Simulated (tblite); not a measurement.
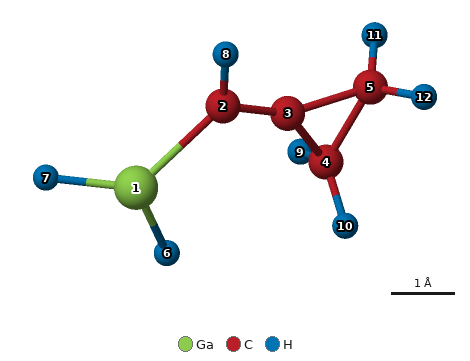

Figure 1. The structure as given in the input (ball-and-stick view, seen at a tilt; atoms are numbered from 1 in the order of the input). Sticks mark near contacts. Bond lengths as drawn: C–C 1.34 to 1.52 Å, C–Ga 1.94 Å, C–H 1.09 to 1.12 Å and Ga–H 1.47 to 1.68 Å.

## Geometry relaxation of C₄H₇Ga

System: C₄H₇Ga.
Method: GFN2-xTB geometry optimisation, gas phase (tblite 0.8.0).

## Input file
```
{"job": {"kind": "relax", "xc": "GFN2-xTB", "basis": "xTB"}, "charge": 0, "multiplicity": 1}
Ga     2.339700     0.504200    -0.370000
C      0.669900     1.188400     0.333000
C     -0.372200     0.355900     0.187200
C     -0.854400    -0.942700    -0.355000
C     -1.811500     0.002700     0.347200
H      2.036800    -0.988000    -1.085100
H      3.669200     0.414900     0.241500
H      0.471300     2.125300     0.852400
H     -0.604600    -1.860800     0.234300
H     -0.845300    -1.008800    -1.459200
H     -2.167600    -0.378900     1.299700
H     -2.530000     0.587300    -0.251900
```

The first line tells a small driver script what to run in tblite; the rest is the geometry in Å.

Run on 1 CPU thread, shared host.

Launched with:
```bash
OMP_NUM_THREADS=1 python <driver script> task.json out
```

## Output
```
step      E/eV     max force
  0    -359.27028    1.994
  1    -359.43328    1.464
  2    -359.56209    1.496
  3    -359.58918    0.894
  4    -359.61431    0.627
  5    -359.66853    0.489
  6    -359.68313    0.456
  7    -359.70289    0.316
  8    -359.70826    0.217
  9    -359.71286    0.213
 10    -359.71698    0.198
 11    -359.72094    0.168
 12    -359.72351    0.135
 13    -359.72559    0.138
 14    -359.72735    0.117
 15    -359.72905    0.102
 16    -359.73097    0.131
 17    -359.73343    0.159
 18    -359.73620    0.131
 19    -359.73840    0.114
 20    -359.73972    0.104
 21    -359.74069    0.099
 22    -359.74164    0.086
 23    -359.74278    0.093
 24    -359.74425    0.117
 25    -359.74599    0.109
 26    -359.74779    0.119
 27    -359.74937    0.095
 28    -359.75069    0.091
 29    -359.75195    0.112
 30    -359.75319    0.116
 31    -359.75427    0.108
 32    -359.75527    0.097
 33    -359.75643    0.106
 34    -359.75799    0.128
 35    -359.76001    0.145
 36    -359.76210    0.145
 37    -359.76370    0.105
 38    -359.76474    0.092
 39    -359.76551    0.084
 40    -359.76611    0.066
 41    -359.76652    0.054
 42    -359.76679    0.048
 43    -359.76697    0.039
 44    -359.76709    0.031
 45    -359.76718    0.029
 46    -359.76728    0.030
 47    -359.76743    0.045
 48    -359.76765    0.056
 49    -359.76791    0.056
 50    -359.76813    0.033
 51    -359.76826    0.027
 52    -359.76835    0.019
 53    -359.76843    0.025
 54    -359.76850    0.021
 55    -359.76857    0.029
 56    -359.76866    0.030
 57    -359.76877    0.036
 58    -359.76893    0.043
 59    -359.76910    0.037
 60    -359.76926    0.043
 61    -359.76941    0.035
 62    -359.76954    0.025
 63    -359.76964    0.025
 64    -359.76972    0.025
 65    -359.76982    0.029
 66    -359.76992    0.033
 67    -359.77002    0.028
 68    -359.77009    0.017
 69    -359.77012    0.017
 70    -359.77016    0.017
 71    -359.77021    0.018
 72    -359.77026    0.018
 73    -359.77030    0.017
 74    -359.77033    0.015
 75    -359.77035    0.014
 76    -359.77038    0.016
 77    -359.77040    0.011
 78    -359.77041    0.007
```

## Trajectory as extended XYZ (Å, eV, eV/Å), 9 of the 79 frames kept, from step=0 to step=78
```
12
Properties=species:S:1:pos:R:3:forces:R:3 step=0 energy=-359.27028
Ga    2.3397    0.5042   -0.3700   -0.9770  -1.6180  -0.6360
C     0.6699    1.1884    0.3330   -1.7990  -0.1550   0.1290
C    -0.3722    0.3559    0.1872    0.0580  -0.2200   0.2990
C    -0.8544   -0.9427   -0.3550    0.5760   0.0000  -0.0830
C    -1.8115    0.0027    0.3472    0.3350   0.3510  -0.4440
H     2.0368   -0.9880   -1.0851    0.1860   0.6580  -0.0370
H     3.6692    0.4149    0.2415    1.5230   0.3260   0.4920
H     0.4713    2.1253    0.8524    0.0600   0.1160  -0.0060
H    -0.6046   -1.8608    0.2343   -0.1160   0.8240  -0.9220
H    -0.8453   -1.0088   -1.4592   -0.1600  -0.3060   0.8470
H    -2.1676   -0.3789    1.2997   -0.0340   0.4570  -0.1220
H    -2.5300    0.5873   -0.2519    0.3480  -0.4340   0.4820
12
Properties=species:S:1:pos:R:3:forces:R:3 step=10 energy=-359.71698
Ga    2.2915    0.2828   -0.2379   -0.0440  -0.0710  -0.0860
C     0.6108    1.1946    0.3518    0.1900  -0.0060   0.0550
C    -0.3995    0.3607    0.2007   -0.1130   0.0170   0.1040
C    -0.8356   -0.9273   -0.3541   -0.0440   0.0170   0.0100
C    -1.8116    0.0081    0.3436   -0.0300  -0.0490  -0.0640
H     2.0716   -0.9733   -1.1893    0.0870   0.0890   0.0720
H     3.7857    0.5242    0.2228    0.0270   0.0530  -0.0210
H     0.4606    2.1534    0.8492    0.0180  -0.0800  -0.0010
H    -0.5634   -1.8440    0.1496    0.0200  -0.0350   0.0780
H    -0.8889   -1.0347   -1.4265   -0.0680   0.0200  -0.1000
H    -2.1862   -0.2949    1.3114    0.0390   0.0660   0.0320
H    -2.5336    0.5497   -0.2474   -0.0820  -0.0220  -0.0800
12
Properties=species:S:1:pos:R:3:forces:R:3 step=20 energy=-359.73972
Ga    2.3148    0.2704   -0.2367    0.0110  -0.0540  -0.0250
C     0.6281    1.1337    0.4010    0.0100   0.0170  -0.0360
C    -0.4269    0.3696    0.1878   -0.0050  -0.0180  -0.0160
C    -0.8671   -0.9262   -0.3490    0.0330  -0.0300  -0.0050
C    -1.8422    0.0200    0.3273    0.0140   0.0300   0.0000
H     2.1620   -0.9790   -1.1971    0.0340   0.0330   0.0290
H     3.8048    0.6064    0.1823    0.0060   0.0440  -0.0170
H     0.5198    2.0986    0.8952   -0.0270  -0.0280   0.0350
H    -0.5766   -1.8346    0.1595    0.0040  -0.0480   0.0660
H    -0.9362   -1.0390   -1.4218   -0.0420  -0.0090  -0.0320
H    -2.1965   -0.2207    1.3199   -0.0400  -0.0390  -0.0070
H    -2.5829    0.5001   -0.2944    0.0020   0.1040   0.0080
12
Properties=species:S:1:pos:R:3:forces:R:3 step=29 energy=-359.75195
Ga    2.3488    0.2716   -0.2407    0.0080  -0.0300  -0.0430
C     0.6407    1.0825    0.4074   -0.0170  -0.0200   0.0560
C    -0.4299    0.3458    0.1786    0.0010  -0.0240  -0.0300
C    -0.9074   -0.9384   -0.3509    0.0300  -0.0310  -0.0140
C    -1.8555    0.0389    0.3169    0.0000   0.0520   0.0440
H     2.2705   -0.9912   -1.1906    0.0020   0.0180   0.0290
H     3.8189    0.7232    0.1292    0.0130   0.0360   0.0040
H     0.5398    2.0183    0.9562    0.0020   0.0560  -0.0330
H    -0.6202   -1.8280    0.1925   -0.0560  -0.0960  -0.0130
H    -0.9989   -1.0854   -1.4166    0.0320   0.0100  -0.0490
H    -2.2381   -0.1981    1.2977   -0.0210  -0.0080   0.0800
H    -2.5676    0.5602   -0.3058    0.0060   0.0370  -0.0310
12
Properties=species:S:1:pos:R:3:forces:R:3 step=39 energy=-359.76551
Ga    2.4005    0.2866   -0.2459    0.0330  -0.0390   0.0010
C     0.6644    0.9918    0.4449   -0.0380  -0.0020  -0.0450
C    -0.4153    0.2712    0.2054    0.0250  -0.0160  -0.0280
C    -0.9691   -0.9745   -0.3437    0.0190   0.0080  -0.0150
C    -1.8608    0.0637    0.3127   -0.0130   0.0260   0.0520
H     2.4078   -1.0061   -1.1587    0.0160   0.0220   0.0270
H     3.8244    0.9155    0.0514   -0.0120  -0.0020  -0.0160
H     0.5548    1.9465    0.9627    0.0100  -0.0010   0.0070
H    -0.7770   -1.8987    0.1863   -0.0260   0.0210   0.0030
H    -1.0362   -1.1014   -1.4155    0.0270   0.0330  -0.0080
H    -2.2774   -0.1522    1.2846   -0.0360  -0.0350   0.0670
H    -2.5149    0.6567   -0.3103   -0.0050  -0.0160  -0.0440
12
Properties=species:S:1:pos:R:3:forces:R:3 step=49 energy=-359.76791
Ga    2.4151    0.2842   -0.2444    0.0190  -0.0140  -0.0100
C     0.6666    0.9731    0.4366   -0.0090  -0.0030   0.0020
C    -0.4198    0.2573    0.2167    0.0520  -0.0190  -0.0090
C    -0.9871   -0.9755   -0.3443   -0.0040  -0.0020  -0.0020
C    -1.8683    0.0671    0.3207   -0.0080   0.0110   0.0060
H     2.4679   -1.0191   -1.1350    0.0030  -0.0120   0.0110
H     3.8214    0.9641    0.0215   -0.0160   0.0050   0.0020
H     0.5712    1.9267    0.9594   -0.0040   0.0160   0.0040
H    -0.8208   -1.9061    0.1824    0.0160   0.0060  -0.0260
H    -1.0418   -1.0868   -1.4190    0.0010   0.0030   0.0190
H    -2.2980   -0.1585    1.2861   -0.0030  -0.0060   0.0150
H    -2.5054    0.6727   -0.3068   -0.0460   0.0150  -0.0130
12
Properties=species:S:1:pos:R:3:forces:R:3 step=58 energy=-359.76893
Ga    2.4207    0.2763   -0.2480   -0.0040   0.0030   0.0110
C     0.6690    0.9659    0.4309   -0.0120   0.0120  -0.0060
C    -0.4231    0.2574    0.2181    0.0310  -0.0270  -0.0110
C    -0.9945   -0.9698   -0.3486   -0.0110  -0.0130  -0.0130
C    -1.8724    0.0705    0.3265   -0.0070  -0.0270  -0.0080
H     2.5040   -1.0472   -1.1066   -0.0060  -0.0030   0.0110
H     3.8099    0.9918    0.0098   -0.0050   0.0030  -0.0030
H     0.5787    1.9213    0.9517    0.0180   0.0170   0.0140
H    -0.8256   -1.9066    0.1658    0.0000   0.0110  -0.0010
H    -1.0483   -1.0720   -1.4239   -0.0130   0.0080  -0.0030
H    -2.3003   -0.1672    1.2901    0.0160   0.0080   0.0210
H    -2.5170    0.6788   -0.2919   -0.0070   0.0070  -0.0120
12
Properties=species:S:1:pos:R:3:forces:R:3 step=68 energy=-359.77009
Ga    2.4263    0.2716   -0.2434    0.0050   0.0050   0.0020
C     0.6703    0.9600    0.4184    0.0100   0.0020   0.0040
C    -0.4235    0.2546    0.2055    0.0100  -0.0130  -0.0050
C    -1.0064   -0.9665   -0.3633   -0.0060  -0.0010  -0.0050
C    -1.8718    0.0705    0.3320   -0.0020  -0.0140  -0.0020
H     2.5372   -1.0821   -1.0488    0.0000   0.0000   0.0050
H     3.7936    1.0328   -0.0083    0.0140  -0.0050  -0.0060
H     0.5903    1.9106    0.9509   -0.0140   0.0050  -0.0010
H    -0.8322   -1.9086    0.1393   -0.0010   0.0120  -0.0020
H    -1.0793   -1.0573   -1.4385    0.0000   0.0040  -0.0010
H    -2.2793   -0.1704    1.3037   -0.0120   0.0080   0.0040
H    -2.5241    0.6841   -0.2736   -0.0080  -0.0030   0.0090
12
Properties=species:S:1:pos:R:3:forces:R:3 step=78 energy=-359.77041
Ga    2.4291    0.2756   -0.2396   -0.0020  -0.0020  -0.0010
C     0.6686    0.9643    0.4136    0.0060   0.0030   0.0020
C    -0.4226    0.2544    0.2009   -0.0010  -0.0010  -0.0010
C    -1.0076   -0.9650   -0.3691   -0.0010   0.0010   0.0010
C    -1.8706    0.0680    0.3349    0.0000  -0.0030  -0.0020
H     2.5363   -1.0894   -1.0272   -0.0020   0.0000   0.0010
H     3.8034    1.0288   -0.0153    0.0000   0.0010  -0.0020
H     0.5812    1.9139    0.9470    0.0000   0.0010   0.0020
H    -0.8286   -1.9086    0.1283   -0.0020   0.0020  -0.0010
H    -1.0864   -1.0501   -1.4444    0.0020  -0.0010   0.0010
H    -2.2726   -0.1744    1.3087    0.0000  -0.0010  -0.0010
H    -2.5290    0.6818   -0.2639    0.0010  -0.0010   0.0000
```

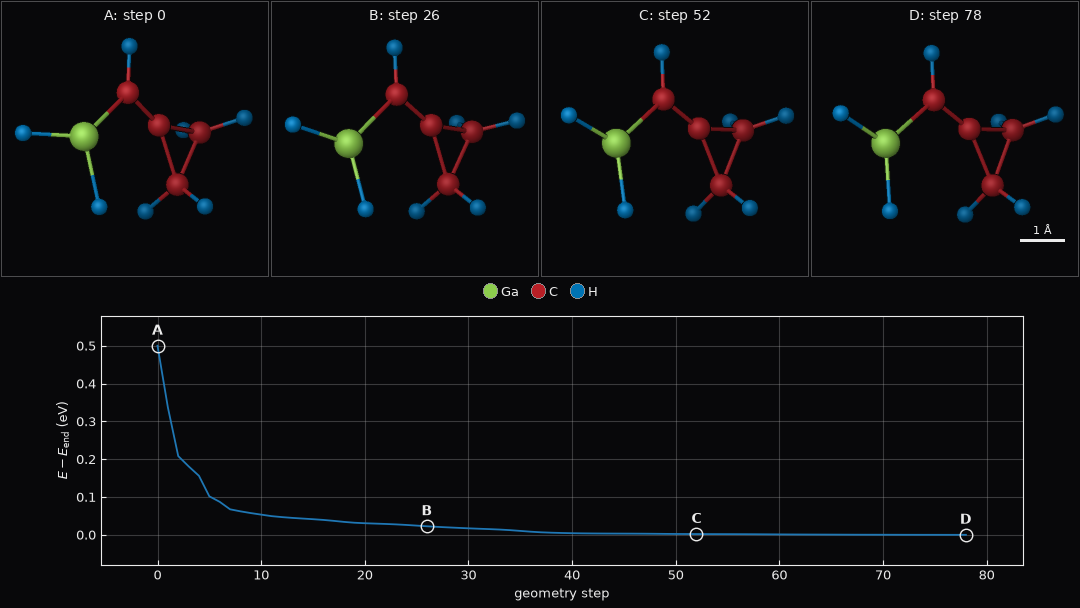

Figure 2. Frames of the relaxation (ball-and-stick view, seen at a tilt) above the curves, on which the letters mark them (steps are counted from 0).

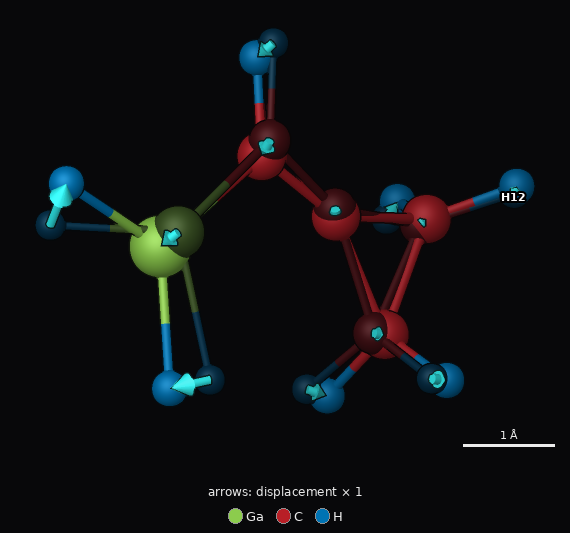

Figure 3. Start (faint) and end (solid) with the displacements as teal arrows, at true length (ball-and-stick view, seen at a tilt). The two geometries are laid on each other by the best rigid fit. After 78 geometry steps the energy has fallen by 0.500 eV. Largest force component: 1.8 eV/Å at the start, 0.006 eV/Å at the end. H7 moves most after the best rigid fit: 0.68 Å. By element the largest moves are H 0.68 Å, Ga 0.28 Å, C 0.24 Å. Among the contacts that change: Ga1–H7 1.466 → 1.583 Å, Ga1–H6 1.682 → 1.580 Å, Ga1–C2 1.937 → 2.000 Å, C4–H9 1.119 → 1.082 Å. Among the angles that change: C2–Ga1–H6 108.2° → 121.3°, H6–Ga1–H7 106.7° → 115.0°, Ga1–C2–H8 129.3° → 121.9°. (Atoms are counted from 1 in the order of the input.)

## Key numbers

```json
{"quantity": "outcome", "value": "converged"}
{"quantity": "total energy", "value": "−359.7704 eV"}
{"quantity": "wall time", "value": "0.54 s"}
{"quantity": "peak memory", "value": "0.18 GiB"}
```

Hardware used: one thread of Arm Neoverse N1. The machine was shared with other jobs.
